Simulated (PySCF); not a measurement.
C3H4O3: NMR shielding calculation

System: C3H4O3.
Method: GIAO PBE0/pcSseg-1 NMR shielding, non-relativistic, gas phase (PySCF 2.14.0).

The geometry comes from this level: GFN2-xTB. Figures and captions count atoms from 1; the log counts them from 0 in places.

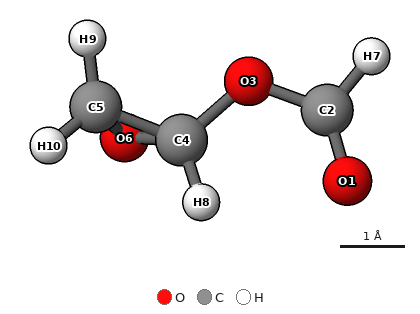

*The structure as given in the input (ball-and-stick view, seen at a tilt; atoms are numbered from 1 in the order of the input).*

Input file
```
{"job": {"kind": "nmr", "xc": "PBE0", "basis": "pcSseg-1"}, "charge": 0, "multiplicity": 1}
O      2.104144    -0.655604     1.398767
C      1.946789    -0.158925     0.327045
O      0.787470     0.133349    -0.256034
C     -0.392564    -0.217887     0.420271
C     -1.628237     0.449477     0.016871
O     -1.336099    -0.883410    -0.324012
H      2.757115     0.156004    -0.349069
H     -0.217692    -0.559583     1.436974
H     -1.588141     1.154785    -0.803364
H     -2.423903     0.586450     0.738787
```

The first line tells a small driver script what to run in PySCF; the rest is the geometry in Å.

Machine: 1 CPU thread, shared host.

Launched with:
```bash
OMP_NUM_THREADS=1 python <driver script> task.json out
```

Log
```
coarse grid: 9000 points
cycle   1  E = -341.7027117063  dE =  1.309e+00  |g| = 9.766e-01  |ddm| = 2.843e+00
cycle   2  E = -341.2970373719  dE =  4.057e-01  |g| = 1.773e+00  |ddm| = 1.623e+00
cycle   3  E = -341.8629757312  dE = -5.659e-01  |g| = 2.801e-01  |ddm| = 1.179e+00
cycle   4  E = -341.8759930462  dE = -1.302e-02  |g| = 8.996e-02  |ddm| = 2.081e-01
cycle   5  E = -341.8773183084  dE = -1.325e-03  |g| = 1.409e-02  |ddm| = 4.822e-02
cycle   6  E = -341.8773492251  dE = -3.092e-05  |g| = 7.153e-03  |ddm| = 1.230e-02
cycle   7  E = -341.8773584715  dE = -9.246e-06  |g| = 1.556e-03  |ddm| = 4.856e-03
final grid: 88736 points
cycle   8  E = -341.9441455025  dE = -1.036e-05  |g| = 1.449e-02  |ddm| = 2.126e-02
cycle   9  E = -341.9440890420  dE =  5.646e-05  |g| = 2.307e-02  |ddm| = 1.860e-02
cycle  10  E = -341.9441797643  dE = -9.072e-05  |g| = 2.422e-03  |ddm| = 1.248e-02
cycle  11  E = -341.9441807918  dE = -1.027e-06  |g| = 3.466e-04  |ddm| = 1.437e-03
cycle  12  E = -341.9441808107  dE = -1.890e-08  |g| = 1.538e-04  |ddm| = 3.267e-04
cycle  13  E = -341.9441808151  dE = -4.449e-09  |g| = 3.671e-05  |ddm| = 1.156e-04
cycle  14  E = -341.9441808153  dE = -2.011e-10  |g| = 1.385e-05  |ddm| = 2.666e-05
```

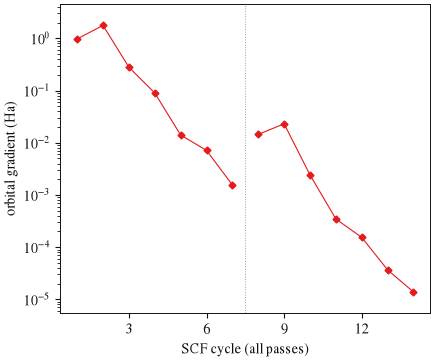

*Convergence of the self-consistent field: orbital gradient against the SCF cycle. The dotted line marks the change from a coarse to the final integration grid.*

The first 7 cycles use a coarse grid, the final grid takes over at cycle 8, and the field converges after 14 cycles in all.

```
converged SCF energy = -341.9441808153

GIAO shielding tensors (ppm)
atom      isotropic    diamagn.    paramagn.     s11        s22        s33       span
  0 O     -104.494     400.459    -504.953   -398.491   -223.837    308.847    707.337
  1 C       21.362     245.640    -224.278    -82.709     72.566     74.230    156.940
  2 O       99.174     400.389    -301.215    -47.692    148.949    196.265    243.957
  3 C      117.495     244.214    -126.719     60.696    118.532    173.256    112.560
  4 C      142.705     252.514    -109.810     96.923    148.232    182.959     86.037
  5 O      297.018     395.151     -98.133    145.629    320.725    424.701    279.072
  6 H       23.525      26.363      -2.837     19.161     23.648     27.766      8.605
  7 H       25.560      30.288      -4.727     18.990     26.485     31.206     12.216
  8 H       28.880      30.233      -1.352     23.654     27.263     35.723     12.069
  9 H       29.105      29.050       0.055     23.673     26.369     37.271     13.598
```

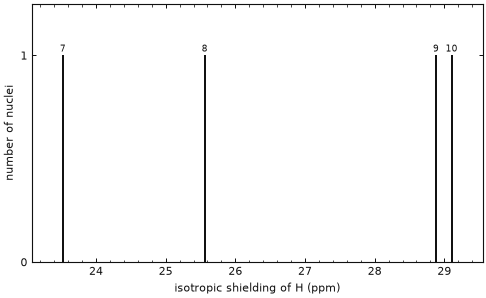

*Isotropic shieldings of the hydrogen nuclei in this fixed geometry, labelled by atom number; shielding grows to the right, so chemical shift grows to the left.*

The least shielded is H7 (23.5 ppm), the most shielded H10 (29.1 ppm).

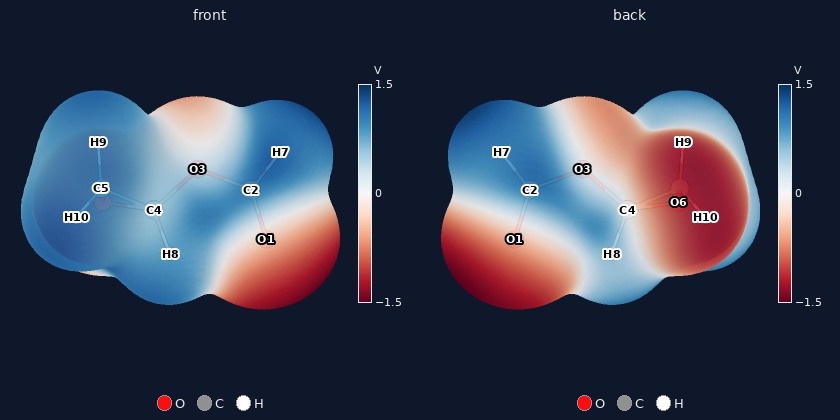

*The electrostatic potential painted on the density surface at 0.002 e/bohr³, seen at a tilt and from behind; the colour scale runs from red (negative) to blue (positive).*

A positive charge is drawn to the negative regions and a negative charge to the positive ones.

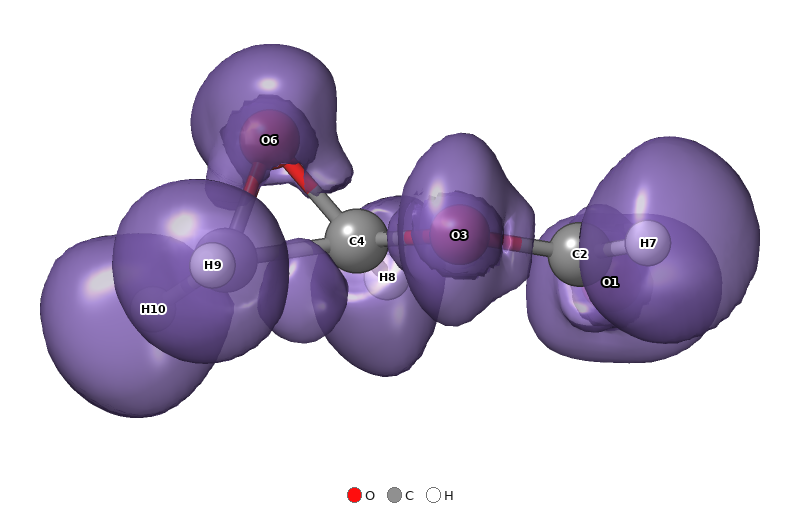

*Isosurface of the ELF at 0.75 (purple), seen from the side. Core shells and regions of very low density are left out.*

Profiles from the grid: C–O (1.19 Å): the ELF peaks at about 0.85 between the atoms (a multiple bond by its length, whose ELF region spreads away from the axis). C–C (1.46 Å): the ELF peaks at about 0.85 between the atoms, which marks a covalent bond.

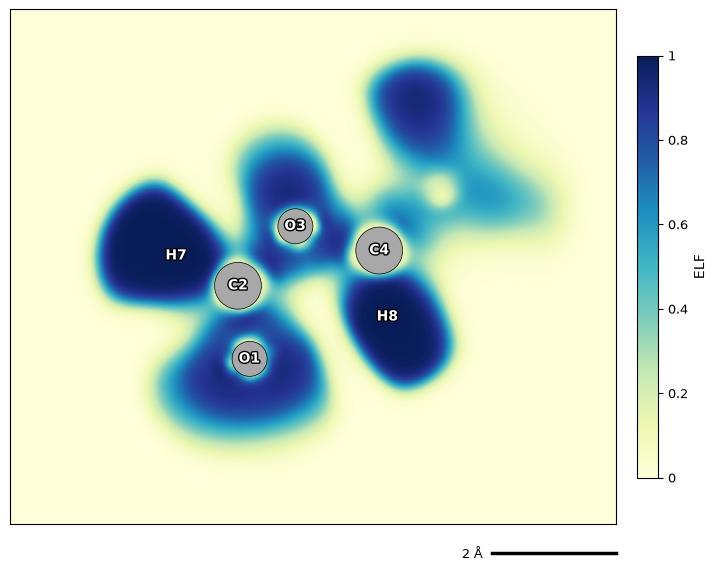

*ELF on the plane of atoms C2, O3 and C4. Grey discs, where drawn, cover atomic cores.*

C–O (1.19 Å): the ELF peaks at about 0.85 between the atoms (a multiple bond by its length, whose ELF region spreads away from the axis). C–H (1.10 Å): the ELF climbs to about 1 towards the hydrogen, as it does in any bond to H; a covalent bond by its length.

Results in brief

```csv
quantity,value
outcome,converged
total energy,−341.944181 hartree
HOMO,−8.39 eV
LUMO,−0.16 eV
dipole moment,2.32 D
"isotropic shielding, O",−104.5 to 297.0 ppm
"isotropic shielding, C",21.4 to 142.7 ppm
"isotropic shielding, H",23.5 to 29.1 ppm
wall time,11 s
peak memory,0.54 GiB
```

Hardware used: one thread of Arm Neoverse V2. The machine was shared with other jobs.
